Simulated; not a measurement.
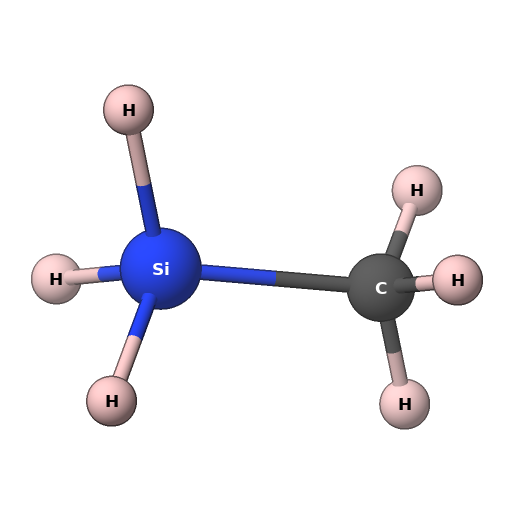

The geometry was computed by an optimisation with PBE0-D4/def2-TZVP.

Identify the structure.

The molecule is CH₆Si. The point group is C3v. Coordination: 1 Si tetrahedral; 1 C tetrahedral.

The PBE0-D4/def2-TZVP relaxation behind this (8 atoms in its input) needed 1.9 s of wall time on 8 threads of Arm Neoverse V1. The host was shared, so the time is rough. The program was a development build.
